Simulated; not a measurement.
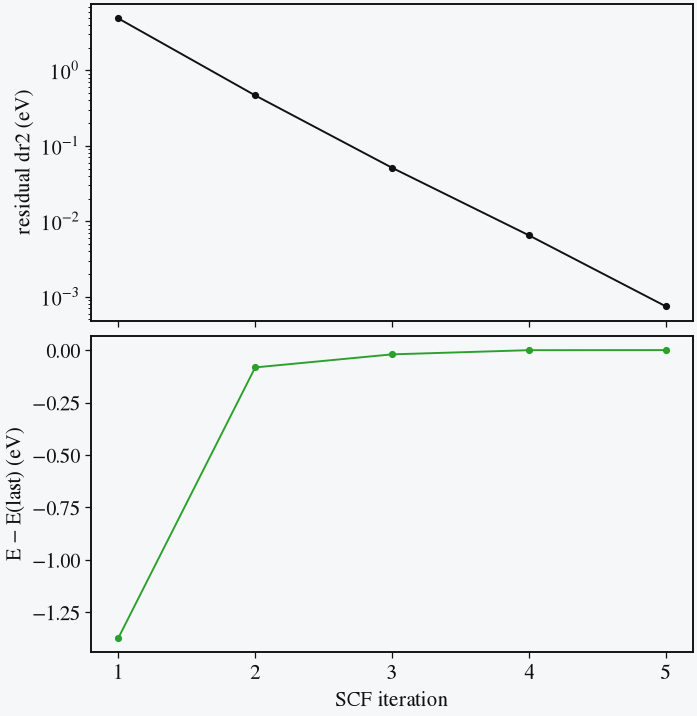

The plot shows the SCF iterations of a calculation: density residual dr2, Harris–Foulkes energy less its last value.

The run: Na₄Er (F-43m, 10 atoms in the cell), by the program, DFT PBE, scalar-relativistic, plane waves, PAW; 4f electrons in the core of a trivalent norm-conserving potential; cutoff 770 eV, 6×6×6 k-mesh, Gaussian smearing of 0.2 eV, no spin polarisation.

Q: Did the calculation converge?

A: It did not finish: the time limit cut it off after 5 iterations. The residual is still falling at the last step (down to 8 × 10⁻⁴).

The PBE single point behind this was stopped at its time limit after 2 min of wall time on one thread of Intel Xeon at 2.5 GHz (Skylake/Cascade Lake). Shared host; development build.
